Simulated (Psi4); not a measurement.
**Single-point calculation, with input and output: CH$_{5}$ClOSi**

System: CH$_{5}$ClOSi, SMILES CO[SiH2]Cl.
Method: TPSSh/def2-TZVP, RKS (Psi4 1.11).

The geometry comes from this level: PBE0-D4/def2-TZVP.

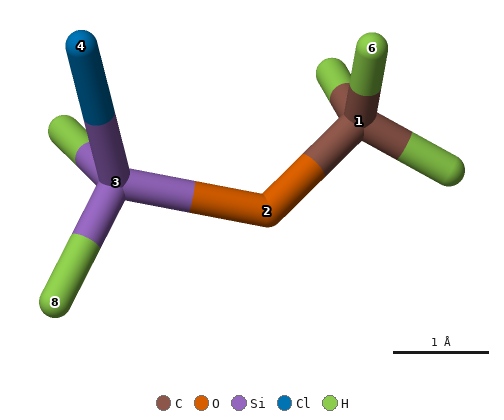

Fig. 1: The input geometry (stick view, seen at a tilt; atoms are numbered from 1 in the order of the input). Bond lengths as drawn: Cl–Si 2.06 Å, C–H 1.09 to 1.10 Å, C–O 1.41 Å, H–Si 1.47 to 1.48 Å and O–Si 1.63 Å.

### Summary

| quantity | value |
| --- | --- |
| outcome | converged |
| total energy | −866.223966 hartree |
| basis functions | 166 |
| HOMO | −7.88 eV |
| LUMO | 0.19 eV |
| dipole moment | 1.54 D |
| hardware | 1 thread of Intel Xeon (Granite Rapids), 64 GiB of memory available, shared host |
| wall time | 20 s |
| peak memory | 1.2 GiB |

### Input file (input.inp)
```
memory 1600 MB

molecule m {
  C     -0.841000     0.987400     0.447000
  O      0.418200     0.685500    -0.117200
  Si     0.891200    -0.804900    -0.562600
  Cl     0.958100    -2.072600     1.056300
  H     -0.939900     2.072400     0.489700
  H     -0.920800     0.584000     1.460600
  H     -1.659100     0.583600    -0.159700
  H      2.251500    -0.671700    -1.115300
  H     -0.069600    -1.410100    -1.515800
  units angstrom
  symmetry c1
}

set basis def2-TZVP
set reference rks
set scf_type df
set guess sadno

energy("tpssh")
```

Launched with:
```bash
psi4 input.inp input.out -n 1
```

### Log
```
Psi4 1.11 release

   => Loading Basis Set <=

    Name: DEF2-TZVP
    Role: ORBITAL
    Keyword: BASIS

         ---------------------------------------------------------
                                   SCF
                              RKS Reference
                        1 Threads,   1525 MiB Core
         ---------------------------------------------------------

  ==> Geometry <==

    Molecular point group: c1
    Full point group: C1

    Geometry (in Angstrom), charge = 0, multiplicity = 1:

       Center              X                  Y                   Z               Mass
    ------------   -----------------  -----------------  -----------------  -----------------
         C           -1.400340488724     1.727289864914     0.198613416907    12.000000000000
         O           -0.141140488724     1.425389864914    -0.365586583093    15.994914619570
         SI           0.331859511276    -0.065010135086    -0.810986583093    27.976926534650
         CL           0.398759511276    -1.332710135086     0.807913416907    34.968852682000
         H           -1.499240488724     2.812289864914     0.241313416907     1.007825032230
         H           -1.480140488724     1.323889864914     1.212213416907     1.007825032230
         H           -2.218440488724     1.323489864914    -0.408086583093     1.007825032230
         H            1.692159511276     0.068189864914    -1.363686583093     1.007825032230
         H           -0.628940488724    -0.670210135086    -1.764186583093     1.007825032230

  Running in c1 symmetry.

  Rotational constants: A =      0.28873  B =      0.08966  C =      0.07326 [cm^-1]
  Rotational constants: A =   8655.89163  B =   2687.88837  C =   2196.38674 [MHz]
  Nuclear repulsion =  223.094827653796273

  Charge       = 0
  Multiplicity = 1
  Electrons    = 50
  Nalpha       = 25
  Nbeta        = 25

  ==> Algorithm <==

  SCF Algorithm Type is DF.
  DIIS enabled.
  MOM disabled.
  Fractional occupation disabled.
  Guess Type is SADNO.
  Energy threshold   = 1.00e-06
  Density threshold  = 1.00e-06
  Integral threshold = 1.00e-12

  ==> Primary Basis <==

  Basis Set: DEF2-TZVP
    Blend: DEF2-TZVP
    Number of shells: 68
    Number of basis functions: 166
    Number of Cartesian functions: 186
    Spherical Harmonics?: true
    Max angular momentum: 3

  ==> DFT Potential <==

   => LibXC <=

    Version 7.1.2

   => Composite Functional: TPSSH <=

    TPSSh Hyb-GGA Exchange-Correlation Functional

    Deriv               =              1
    GGA                 =           TRUE
    Meta                =           TRUE

    Exchange Hybrid     =           TRUE
    MP2 Hybrid          =          FALSE

   => Exchange Functionals <=

    0.9000   Tao, Perdew, Staroverov & Scuseria

   => Exact (HF) Exchange <=

    0.1000               HF

   => Correlation Functionals <=

    1.0000   Tao, Perdew, Staroverov & Scuseria

   => LibXC Density Thresholds  <==

    XC_HYB_MGGA_XC_TPSSH:  1.00E-15

   => Molecular Quadrature <=

    Radial Scheme          =       TREUTLER
    Pruning Scheme         =           NONE
    Nuclear Scheme         =       TREUTLER

    Blocking Scheme        =         OCTREE
    BS radius alpha        =              1
    Pruning alpha          =              1
    Radial Points          =             75
    Spherical Points       =            302
    Total Points           =         193806
    Total Blocks           =           1499
    Max Points             =            256
    Max Functions          =            159
    Weights Tolerance      =       1.00E-15

   => Loading Basis Set <=

    Name: (DEF2-TZVP AUX)
    Role: JKFIT
    Keyword: DF_BASIS_SCF

  ==> Integral Setup <==

  DFHelper Memory: AOs need 0.106 GiB; user supplied 0.106 GiB.
  SCF_SUBTYPE=INCORE selected. In-core MEM_DF algorithm will be used.
  Using in-core AOs.

  ==> MemDFJK: Density-Fitted J/K Matrices <==

    J tasked:                   Yes
    K tasked:                   Yes
    wK tasked:                   No
    Memory [MiB]:               108
    Algorithm:                 Core
    Schwarz Cutoff:           1E-12
    Mask sparsity (%):       3.4620
    Fitting Condition:        1E-10

   => Auxiliary Basis Set <=

  Basis Set: (DEF2-TZVP AUX)
    Blend: DEF2-UNIVERSAL-JKFIT
    Number of shells: 156
    Number of basis functions: 498
    Number of Cartesian functions: 592
    Spherical Harmonics?: true
    Max angular momentum: 4

  Cached 50.0% of DFT collocation blocks in 0.852 [GiB].

  Minimum eigenvalue in the overlap matrix is 1.4723203748E-03.
  Reciprocal condition number of the overlap matrix is 2.0511097647E-04.
    Using symmetric orthogonalization.

  ==> Pre-Iterations <==

   -------------------------------------------------------
    Irrep   Nso     Nmo     Nalpha   Nbeta   Ndocc  Nsocc
   -------------------------------------------------------
     A        166     166      25      25      25       0
   -------------------------------------------------------
    Total     166     166      25      25      25       0
   -------------------------------------------------------

  ==> Iterations <==

                           Total Energy        Delta E     RMS |[F,P]|

   @DF-RKS iter   1:  -864.85806851530492   -8.64858e+02   1.13865e-02 DIIS/ADIIS
   @DF-RKS iter   2:  -865.48148776675055   -6.23419e-01   7.58462e-03 DIIS/ADIIS
   @DF-RKS iter   3:  -866.03576329868667   -5.54276e-01   3.91969e-03 DIIS/ADIIS
   @DF-RKS iter   4:  -866.21028155690317   -1.74518e-01   1.21970e-03 DIIS/ADIIS
   @DF-RKS iter   5:  -866.22123347973491   -1.09519e-02   4.98362e-04 DIIS/ADIIS
   @DF-RKS iter   6:  -866.22385519239856   -2.62171e-03   9.90600e-05 DIIS
   @DF-RKS iter   7:  -866.22395434914620   -9.91567e-05   2.75176e-05 DIIS
   @DF-RKS iter   8:  -866.22396533960978   -1.09905e-05   5.69555e-06 DIIS
   @DF-RKS iter   9:  -866.22396570921137   -3.69602e-07   1.27353e-06 DIIS
   @DF-RKS iter  10:  -866.22396573009269   -2.08813e-08   3.71172e-07 DIIS
  Energy and wave function converged.

  ==> Post-Iterations <==

   Electrons on quadrature grid:
      Ntotal   =   50.0000154366 ; deviation = 1.544e-05

    Orbital Energies [Eh]
    ---------------------

    Doubly Occupied:

       1A   -101.366140     2A    -66.028480     3A    -19.068083
       4A    -10.171955     5A     -9.369661     6A     -7.114547
       7A     -7.109879     8A     -7.109483     9A     -5.254894
      10A     -3.604240    11A     -3.601835    12A     -3.600089
      13A     -1.010257    14A     -0.803104    15A     -0.684124
      16A     -0.532554    17A     -0.451963    18A     -0.449757
      19A     -0.445995    20A     -0.375455    21A     -0.367851
      22A     -0.326106    23A     -0.311260    24A     -0.298677
      25A     -0.289497

    Virtual:

      26A      0.007063    27A      0.017822    28A      0.047203
      29A      0.063253    30A      0.075459    31A      0.097980
      32A      0.113775    33A      0.117781    34A      0.155173
      35A      0.161975    36A      0.173866    37A      0.201004
      38A      0.211430    39A      0.229483    40A      0.240591
      41A      0.248851    42A      0.273368    43A      0.299776
      44A      0.352564    45A      0.356522    46A      0.380971
      47A      0.385027    48A      0.396853    49A      0.408995
      50A      0.415158    51A      0.442023    52A      0.450137
      53A      0.474676    54A      0.520486    55A      0.532334
      56A      0.563084    57A      0.581236    58A      0.597532
      59A      0.601213    60A      0.617032    61A      0.645993
      62A      0.695332    63A      0.743243    64A      0.779166
      65A      0.832422    66A      0.883437    67A      0.934262
      68A      0.945811    69A      0.963739    70A      0.981488
      71A      1.003185    72A      1.010214    73A      1.043141
      74A      1.070704    75A      1.080970    76A      1.124878
      77A      1.180681    78A      1.232427    79A      1.254022
      80A      1.328654    81A      1.333045    82A      1.358723
      83A      1.453031    84A      1.470869    85A      1.489871
      86A      1.529004    87A      1.545117    88A      1.602237
      89A      1.630718    90A      1.689443    91A      1.744044
      92A      1.772718    93A      1.781414    94A      1.811374
      95A      1.824810    96A      1.834832    97A      1.896422
      98A      1.919802    99A      1.961304   100A      1.983080
     101A      2.020698   102A      2.027906   103A      2.060224
     104A      2.077027   105A      2.092398   106A      2.095126
     107A      2.165727   108A      2.183957   109A      2.209249
     110A      2.235742   111A      2.251052   112A      2.260184
     113A      2.288839   114A      2.328552   115A      2.346626
     116A      2.356626   117A      2.384814   118A      2.406523
     119A      2.472255   120A      2.524452   121A      2.551925
     122A      2.578488   123A      2.594060   124A      2.655115
     125A      2.721856   126A      2.781390   127A      2.874108
     128A      2.930691   129A      2.961133   130A      2.973242
     131A      3.074779   132A      3.122501   133A      3.212484
     134A      3.339752   135A      3.407152   136A      3.442381
     137A      3.475053   138A      3.540092   139A      3.586040
     140A      3.623732   141A      4.229467   142A      4.295024
     143A      4.438532   144A      4.501974   145A      5.208195
     146A      5.222330   147A      5.364946   148A      5.410518
     149A      5.784559   150A      5.840464   151A      5.980150
     152A      6.175980   153A      6.234094   154A      6.522054
     155A      6.552397   156A      6.671894   157A      6.786775
     158A      7.003922   159A      7.116047   160A     10.727464
     161A     10.727672   162A     10.784527   163A     11.403531
     164A     22.373248   165A     24.863190   166A     43.861614

    Final Occupation by Irrep:
              A
    DOCC [    25 ]
    NA   [    25 ]
    NB   [    25 ]

  @DF-RKS Final Energy:  -866.22396573009269

   => Energetics <=

    Nuclear Repulsion Energy =            223.0948276537962727
    One-Electron Energy =               -1638.9925736332954784
    Two-Electron Energy =                 608.5777548415579759
    DFT Exchange-Correlation Energy =     -58.9039745921514495
    Empirical Dispersion Energy =           0.0000000000000000
    VV10 Nonlocal Energy =                  0.0000000000000000
    Total Energy =                       -866.2239657300926865

Computation Completed

Properties will be evaluated at   0.000000,   0.000000,   0.000000 [a0]

Properties computed using the SCF density matrix

 Multipole Moments:

 ------------------------------------------------------------------------------------
     Multipole            Electronic (a.u.)      Nuclear  (a.u.)        Total (a.u.)
 ------------------------------------------------------------------------------------

 L = 1.  Multiply by 2.5417464519 to convert [e a0] to [Debye]
 Dipole X            :          3.7604801           -4.2345445           -0.4740644
 Dipole Y            :         -5.4537731            5.7793366            0.3255636
 Dipole Z            :          2.5159268           -2.7112452           -0.1953184
 Magnitude           :                                                    0.6073532

 ------------------------------------------------------------------------------------

	total time  =         19 seconds =       0.32 minutes

    Psi4 run time: 0:00:18.53
```

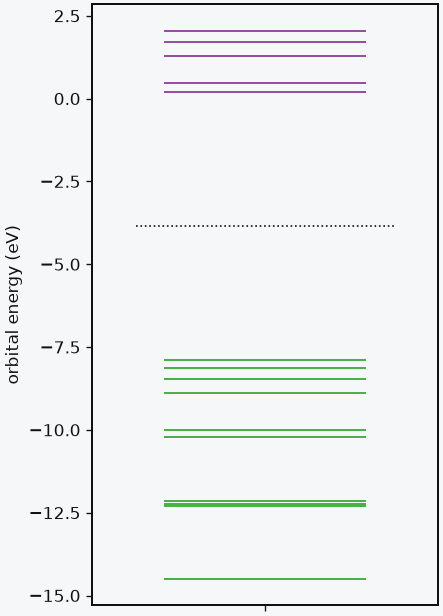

Fig. 2: Orbital energies near the frontier; the dotted line parts filled from empty levels, and levels within 0.02 eV of each other stand side by side. Highest filled −7.88 eV, lowest empty 0.19 eV, 8.07 eV apart.
